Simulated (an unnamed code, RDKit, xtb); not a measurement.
# Isomers of C5H11PS, a sample narrowed down, part 2 of 2

A sample of isomers of C5H11PS is drawn. Aim: find which of them has the lowest free energy at 298.15 K, then its properties. The sample is small against all isomers, and the most stable one of this formula need not be in it.

xtb, the unnamed code and PySCF; isolated molecules. Earlier steps stand in the parts before.

### 9 The final energy

Each finalist gets a single point at CCSD(T)/def2-SVP + MP2/def2-TZVPP - MP2/def2-SVP.

c288a, CCSD(T)/def2-SVP:

The input, input.yaml:

```yaml
crystal:
  periodic: [false, false, false]
  atoms:
    - {symbol: C, position_ang: [-0.650319, -0.580234, -0.238555]}
    - {symbol: C, position_ang: [-0.209325, -0.992134, 1.172725]}
    - {symbol: C, position_ang: [0.627912, 0.099910, 1.883282]}
    - {symbol: C, position_ang: [2.041101, 0.116357, 1.272045]}
    - {symbol: C, position_ang: [0.679600, -2.256595, 1.150433]}
    - {symbol: P, position_ang: [2.412859, -1.650382, 0.803455]}
    - {symbol: S, position_ang: [3.217016, -1.995547, -0.947078]}
    - {symbol: H, position_ang: [-1.220975, 0.362169, -0.215938]}
    - {symbol: H, position_ang: [-1.295215, -1.353549, -0.685288]}
    - {symbol: H, position_ang: [0.207812, -0.446844, -0.916893]}
    - {symbol: H, position_ang: [-1.112802, -1.194592, 1.772823]}
    - {symbol: H, position_ang: [0.146367, 1.088643, 1.809711]}
    - {symbol: H, position_ang: [0.693533, -0.140840, 2.958328]}
    - {symbol: H, position_ang: [2.810327, 0.513038, 1.951156]}
    - {symbol: H, position_ang: [2.091895, 0.694409, 0.337271]}
    - {symbol: H, position_ang: [3.152691, -2.139007, 1.921761]}
    - {symbol: H, position_ang: [0.685631, -2.757128, 2.132559]}
    - {symbol: H, position_ang: [0.387859, -2.992340, 0.387775]}
basis:
  gaussian: {orbitals: def2-SVP}
correlation: {method: ccsd_t, frozen_orbitals: {C: 1, S: 5, H: 0, P: 5}}
```

The run is started by

```console
$ dft run input.yaml --threads 4 --pin off --max-ram 7830MiB --events-out events.jsonl --progress --plain --runs-dir runs
```

What it wrote (excerpt; [...] marks lines left out):

```text
Warning: RAYON_NUM_THREADS=4 ignored (pool sized by the plan → 4); use --threads N
Functional definition: HF
  name "HF"
[...]
1625 factors; integrals over basis functions are off by at most 1.2e-3 eV
[...]
mean field -25406.16820021 eV, -933.6594604384 hartree, gradient 1.2e-6 eV, S^2 0.000000; 0 other end points of the search recorded, 0 dependent functions left out
15 core orbitals not correlated: weight in the atoms' cores, before any rotation towards them, 1.000 or more for the frozen orbitals, at most 0.000 for the correlated occupied ones
reference -25406.16820021 eV, -933.6594604384 hartree; 21, 21 occupied and 125, 125 virtual orbitals, 1625 factors
second order -26.10643034 eV of doubles, -0.00000000 eV of singles
cycle   1  -27.47393886 eV  change    -1.4e0 eV  update   1.2e-1
[...]
cycle   9  -28.33019879 eV  change    2.7e-6 eV  update   1.9e-5
perturbative correction -0.98290819 eV, -0.0361212096 hartree
Total energy: -25435.48130718 eV, -934.7366972506 hartree
```

It took 48 s on 4 threads of Arm Neoverse V1, shared host; peak memory 1.6 GiB.

### 10 c288a at MP2/def2-TZVPP

input.yaml: that of step 9 with these lines changed.

```diff
@@ -22,3 +22,9 @@
 basis:
-  gaussian: {orbitals: def2-SVP}
-correlation: {method: ccsd_t, frozen_orbitals: {C: 1, S: 5, H: 0, P: 5}}
+  gaussian:
+    orbitals: def2-TZVPP
+magnetization:
+  spin_polarized: false
+  initial_magnetization: 0
+correlation:
+  method: mp2
+  frozen_orbitals: {C: 1, S: 5, H: 0, P: 5}
```

The run is started by

```console
$ dft run input.yaml --threads 4 --pin off --max-ram 7830MiB --events-out events.jsonl --progress --plain --runs-dir runs
```

What it wrote:

```text
Warning: RAYON_NUM_THREADS=4 ignored (pool sized by the plan → 4); use --threads N
Functional definition: HF
  name "HF"
  exchange = exact_x
  correlation = 0
2279 factors; integrals over basis functions are off by at most 1.0e-3 eV
mean field evaluation 1: about -25413.3033 eV, gradient 4.2e1 eV
mean field evaluation 2: about -25413.7757 eV, gradient 4.2e1 eV
mean field evaluation 4: about -25419.0851 eV, gradient 5.4e0 eV
mean field evaluation 8: about -25419.1924 eV, gradient 3.0e-1 eV
mean field -25419.19278388 eV, -934.1381050600 hartree, gradient 7.3e-6 eV, S^2 0.000000; 0 other end points of the search recorded, 0 dependent functions left out
15 core orbitals not correlated: weight in the atoms' cores, before any rotation towards them, 1.000 or more for the frozen orbitals, at most 0.000 for the correlated occupied ones
reference -25419.19278388 eV, -934.1381050600 hartree; 21, 21 occupied and 357, 357 virtual orbitals, 2279 factors
second order -32.53400486 eV of doubles, -0.00000000 eV of singles
Total energy: -25451.72678874 eV, -935.3337076863 hartree
```

Wall time 14 s (4 threads of Arm Neoverse V1, shared host); peak memory 1.8 GiB.

### 11 c404a at CCSD(T)/def2-SVP

The input, input.yaml:

```yaml
basis:
  gaussian:
    orbitals: def2-SVP
crystal:
  periodic: [false, false, false]
  atoms:
    - {symbol: C, position_ang: [2.003569, 2.580913, -0.915341]}
    - {symbol: C, position_ang: [1.280704, 1.270571, -0.890718]}
    - {symbol: C, position_ang: [0.722850, 0.702372, 0.186236]}
    - {symbol: C, position_ang: [0.694703, -1.918263, 1.391057]}
    - {symbol: C, position_ang: [-1.793537, -0.556963, 0.820847]}
    - {symbol: P, position_ang: [-0.136290, -0.902930, 0.102212]}
    - {symbol: S, position_ang: [-0.189499, -1.743764, -1.672872]}
    - {symbol: H, position_ang: [1.522622, 3.275079, -1.626492]}
    - {symbol: H, position_ang: [3.039145, 2.444774, -1.273174]}
    - {symbol: H, position_ang: [2.036910, 3.062365, 0.073678]}
    - {symbol: H, position_ang: [1.200478, 0.725326, -1.841730]}
    - {symbol: H, position_ang: [0.764768, 1.190987, 1.169307]}
    - {symbol: H, position_ang: [1.722181, -2.123062, 1.058147]}
    - {symbol: H, position_ang: [0.714364, -1.402828, 2.364535]}
    - {symbol: H, position_ang: [0.158387, -2.873947, 1.486050]}
    - {symbol: H, position_ang: [-2.342370, -1.505848, 0.912435]}
    - {symbol: H, position_ang: [-2.338834, 0.099326, 0.127725]}
    - {symbol: H, position_ang: [-1.715845, -0.073832, 1.807897]}
correlation:
  method: ccsd_t
  frozen_orbitals: {C: 1, S: 5, H: 0, P: 5}
```

The run is started by

```console
$ dft run input.yaml --threads 4 --pin off --max-ram 7830MiB --events-out events.jsonl --progress --plain --runs-dir runs
```

What it wrote (excerpt; [...] marks lines left out):

```text
Warning: RAYON_NUM_THREADS=4 ignored (pool sized by the plan → 4); use --threads N
Functional definition: HF
  name "HF"
[...]
1622 factors; integrals over basis functions are off by at most 1.5e-3 eV
[...]
mean field -25406.11958305 eV, -933.6576737909 hartree, gradient 2.7e-6 eV, S^2 0.000000; 0 other end points of the search recorded, 0 dependent functions left out
15 core orbitals not correlated: weight in the atoms' cores, before any rotation towards them, 1.000 or more for the frozen orbitals, at most 0.000 for the correlated occupied ones
reference -25406.11958305 eV, -933.6576737909 hartree; 21, 21 occupied and 125, 125 virtual orbitals, 1622 factors
second order -25.79136364 eV of doubles, -0.00000000 eV of singles
cycle   1  -27.17848176 eV  change    -1.4e0 eV  update   1.2e-1
[...]
cycle   9  -28.06879562 eV  change    1.1e-5 eV  update   3.5e-5
perturbative correction -0.98576374 eV, -0.0362261494 hartree
Total energy: -25435.17414241 eV, -934.7254091534 hartree
```

Wall time 47 s (4 threads of Arm Neoverse V1, shared host); peak memory 1.6 GiB.

### 12 Free energies and the winner

Energies in kcal/mol from c404a; G adds the thermal terms to the CCSD(T)/def2-SVP + MP2/def2-TZVPP - MP2/def2-SVP energy. The columns left of the relaxed level are at the tight-binding geometries.

```tsv
label	SMILES	spin	GFN2-xTB	HF/STO-3G	r2SCAN-D4/def2-SVP	B3LYP/def2-SVP	HF/def2-SVP	MP2/def2-SVP	CCSD(T)/def2-SVP + MP2/def2-TZVPP - MP2/def2-SVP	G	share at equilibrium	T1
c404a	C/C=C/P(C)(C)=S	singlet	0.0	0.0	0.0	0.0	0.0	0.0	0.0	0.0	87.8 %	0.012
c288a	C[C@@H]1CC[P@H](=S)C1	singlet	-24.4	-33.3	-6.6	-2.9	-1.1	-8.4	-4.0	1.2	12.2 %	0.011
c753b	CP(C)(=S)C1CC1	singlet	-3.0	-2.8	2.5	6.6	7.2	1.7	5.8	7.6	< 0.1 %	0.011
```

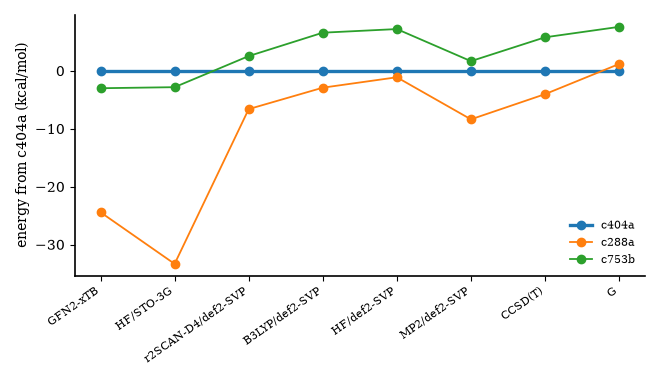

The finalists at each level, measured from c404a.

Lowest found: c404a, `C/C=C/P(C)(C)=S`, a singlet. Some bond lengths: C1–C2 1.497 Å, C2–C3 1.339 Å, C3–P6 1.823 Å, C4–P6 1.839 Å, C5–P6 1.839 Å, P6–S7 1.965 Å, C1–H8 1.104 Å, C1–H9 1.104 Å, C1–H10 1.100 Å, C2–H11 1.099 Å, C3–H12 1.099 Å, C4–H13 1.099 Å, C4–H14 1.102 Å, C4–H15 1.100 Å, C5–H16 1.100 Å, C5–H17 1.099 Å. Some angles: C1–C2–C3 125.9°, C2–C3–P6 122.2°, C3–P6–C4 103.9°, C3–P6–C5 103.9°, C3–P6–S7 115.6°, C4–P6–C5 103.7°, C4–P6–S7 114.1°, C5–P6–S7 114.1°, C1–C2–H11 117.1°, C3–C2–H11 117.1°.

```xyz
18

C     2.0036    2.5809   -0.9153
C     1.2807    1.2706   -0.8907
C     0.7228    0.7024    0.1862
C     0.6947   -1.9183    1.3911
C    -1.7935   -0.5570    0.8208
P    -0.1363   -0.9029    0.1022
S    -0.1895   -1.7438   -1.6729
H     1.5226    3.2751   -1.6265
H     3.0391    2.4448   -1.2732
H     2.0369    3.0624    0.0737
H     1.2005    0.7253   -1.8417
H     0.7648    1.1910    1.1693
H     1.7222   -2.1231    1.0581
H     0.7144   -1.4028    2.3645
H     0.1584   -2.8739    1.4861
H    -2.3424   -1.5058    0.9124
H    -2.3388    0.0993    0.1277
H    -1.7158   -0.0738    1.8079
```

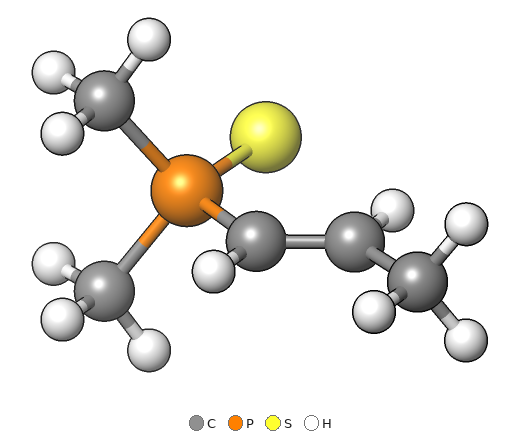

The lowest structure found, seen from a chosen angle (carbon grey, phosphorus orange, sulfur yellow, hydrogen white).

### 13 Summary of results

What follows sums up all 2 parts.

| quantity | value |
| --- | --- |
| lowest structure found | C/C=C/P(C)(C)=S, singlet |
| next finalist | C[C@@H]1CC[P@H](=S)C1, singlet, 1.2 kcal/mol higher in G |
| share at equilibrium, among the finalists | 87.8 % |
| funnel | 39 starts, 37 minima at GFN2-xTB, 12 screening runs, 5 relaxed, 3 ranked |

In words: The search ends on `C/C=C/P(C)(C)=S`. Its margin of 1.2 kcal/mol is inside the likely error of CCSD(T)/def2-SVP + MP2/def2-TZVPP - MP2/def2-SVP with harmonic terms (about 1.5 kcal/mol), so the order of the first two is not settled. The thermal terms turn the order: in electronic energy alone `C[C@@H]1CC[P@H](=S)C1` is lowest. They come from GFN2-xTB, so the order rests on a rough term. With modes this soft, harmonic terms can't settle so small a difference. GFN2-xTB, r2SCAN-D4/def2-SVP, B3LYP/def2-SVP, HF/def2-SVP and MP2/def2-SVP favour the singlet C[C@@H]1CC[P@H](=S)C1; HF/STO-3G favours the singlet CP1CCSCC1 (c083a, not a finalist). 2 minima inside the window were never screened. The search is not exhaustive (a finite list of starts, one conformer a finalist), so a lower isomer can't be ruled out. Only 12 drawn patterns were tried, so whole families of isomers are missing, and the result ranks this sample alone. The lowest isomer need not be the one that is made and kept in a bottle, which depends on barriers.
